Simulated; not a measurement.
CH$_{7}$BN$_{2}$OSi

Input file:

```
crystal:
  periodic: [false, false, false]
  atoms:
    - { symbol: B, position_ang: [-0.8399, -1.851, -0.208] }
    - { symbol: Si, position_ang: [0.2431, -0.6043, 0.7952] }
    - { symbol: "N", position_ang: [1.8879, -0.6646, 0.1508] }
    - { symbol: "N", position_ang: [-0.3058, 1.0857, 0.6704] }
    - { symbol: C, position_ang: [-0.4751, 1.6883, -0.4762] }
    - { symbol: O, position_ang: [-0.9692, 3.0112, -0.5036] }
    - { symbol: H, position_ang: [-0.9972, -1.6444, -1.3781] }
    - { symbol: H, position_ang: [-1.4068, -2.6759, 0.3189] }
    - { symbol: H, position_ang: [0.2485, -0.9993, 2.2486] }
    - { symbol: H, position_ang: [2.54322, -0.82449, 0.96755] }
    - { symbol: H, position_ang: [2.10721, 0.22632, -0.26952] }
    - { symbol: H, position_ang: [-0.1601, 1.2229, -1.3659] }
    - { symbol: H, position_ang: [-1.3056, 3.5008, 0.3275] }
basis:
  gaussian: { orbitals: "6-31G*" }
hamiltonian:
  xc: pbe
relax:
  f_tol: 0.015
  max_steps: 40
output:
  orbitals: {}
```

Run with:

```sh
dft run input.yaml --threads 2 --pin off --max-ram 3072MiB --backend cpu --events-out ev --progress --plain --runs-dir out
```

The fields are those of the relaxed geometry.

Computed with RKS PBE/6-31G* in the program.

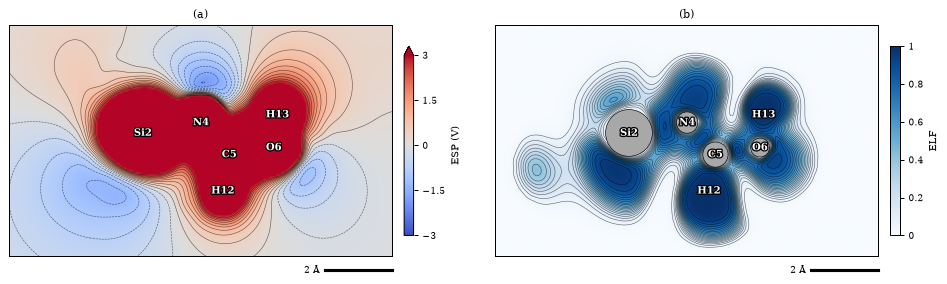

Figure 1. (a) molecular electrostatic potential; (b) electron localisation function on the plane of atoms N4, C5 and H12. Grey discs cover the atomic cores in the ELF map.

Q: Read the bonding off the picture.

A: The plane passes through Si, N, C, O and H nuclei. C–N (1.28 Å): the ELF peaks at about 0.90 between the atoms (localised, covalent bonding). C–O (1.35 Å): the ELF peaks at about 0.90 between the atoms; a shared but strongly polarised pair. Si–N (1.77 Å): the ELF peaks at about 0.90 between the atoms, as expected for a shared but strongly polarised pair. O–H (0.99 Å): the ELF climbs to about 1 towards the hydrogen, as it does in any bond to H; an ordinary covalent bond to hydrogen. The ELF also peaks beside O6 and N4, away from the bonds: lone-pair regions. In this plane, outside the dense part of the molecule, the potential is most negative (−1.8 V) near N4.

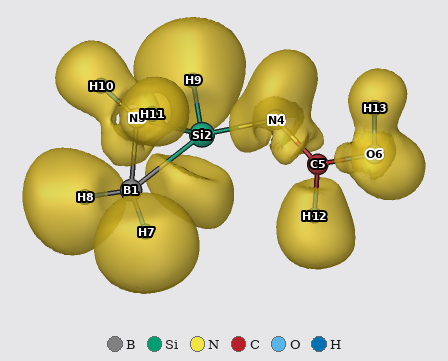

Figure 2. Isosurface of the ELF at 0.75 (yellow), seen across its widest extent. Core shells and regions of very low density are left out.

Q: Describe the localisation domains.

A: The ELF exceeds this value in four regions around hydrogen nuclei, one region on N in which the atom's valence shell and bonds are merged, one region on Si in which the atom's valence shell and bonds are merged, one joined region spread over several atoms (H, N), in which their bonds and any lone pairs are merged and one joined region spread over several atoms (H, O), in which their bonds and any lone pairs are merged.

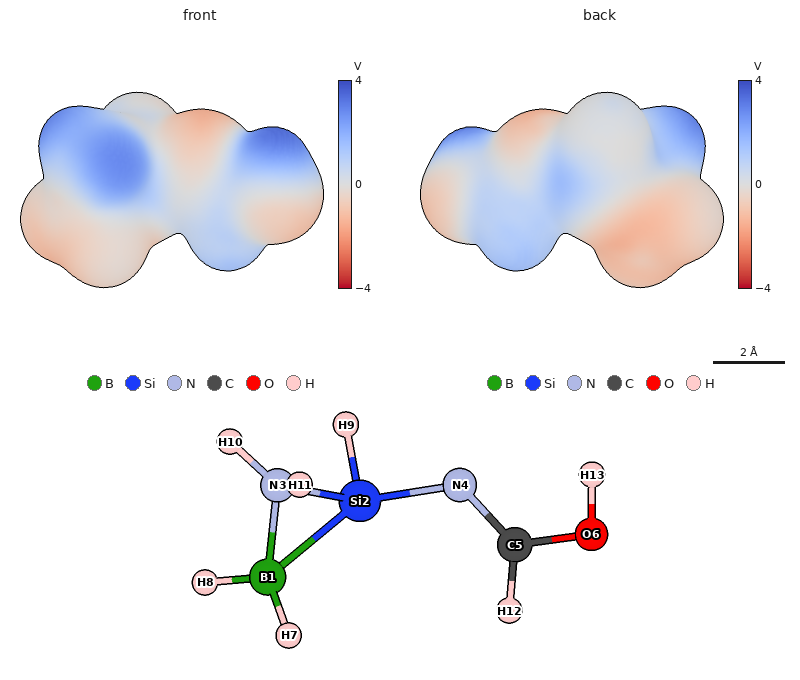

Figure 3. The molecular electrostatic potential painted on the density surface at 0.004 e/bohr³, seen from the front and from behind; the colour scale runs from red (negative) to blue (positive). The bare structure is drawn below in the same view.

Q: Describe the electrostatic potential map.

A: The most negative region (about −1.4 V, or −32 kcal/mol for a unit charge) lies over N4, the most positive (about +3.2 V, or +74 kcal/mol for a unit charge) over H13. N4 is a likely acceptor of a hydrogen bond.

Cost: the PBE/6-31G* relaxation behind this (13 atoms in its input) took 92 s of wall time on 2 threads of Arm Neoverse V2, with a peak memory of 0.18 GiB. The host was shared, so the time is rough. The program was a development build.
